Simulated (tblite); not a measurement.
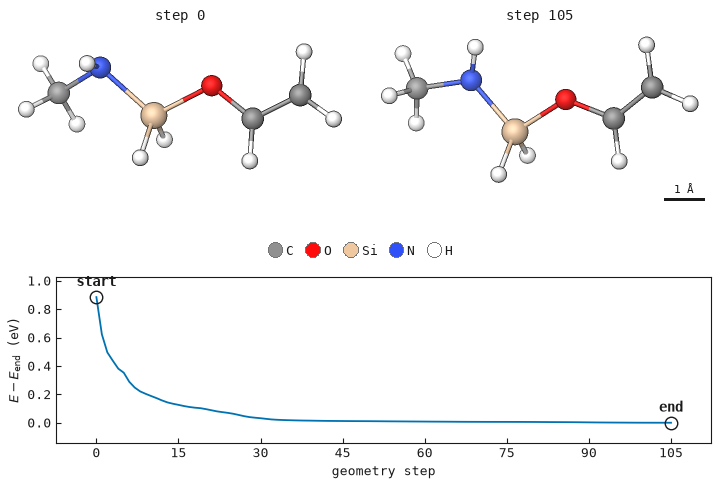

First and last geometry of a relaxation of C$_{3}$H$_{9}$NOSi, with the history of the run. A ball-and-stick model, seen at a tilt.

The calculation used tblite, GFN2-xTB geometry optimisation, gas phase. 

Question: Read the history and describe the run.

Answer: It converged. Over 105 geometry steps the energy falls by 0.885 eV. An H atom moves most after the best rigid fit: 1.04 Å. Largest moves by element: H 1.04 Å, N 0.48 Å, Si 0.42 Å, O 0.38 Å, C 0.32 Å. Among the contacts that change: O–Si 1.734 → 1.629 Å, N–Si 1.801 → 1.705 Å, C–N 1.474 → 1.438 Å, H–N 1.044 → 1.009 Å. Bond angles that change, for instance: Si–N–C 105.1° → 122.6°, Si–N–H 105.0° → 118.6°, C–O–Si 117.5° → 128.8°.

Run time: the GFN2-xTB geometry optimisation behind this (15 atoms in its input) took 0.47 s of wall time on one thread of Arm Neoverse V2, with a peak memory of 0.18 GiB. The host was shared with other jobs.
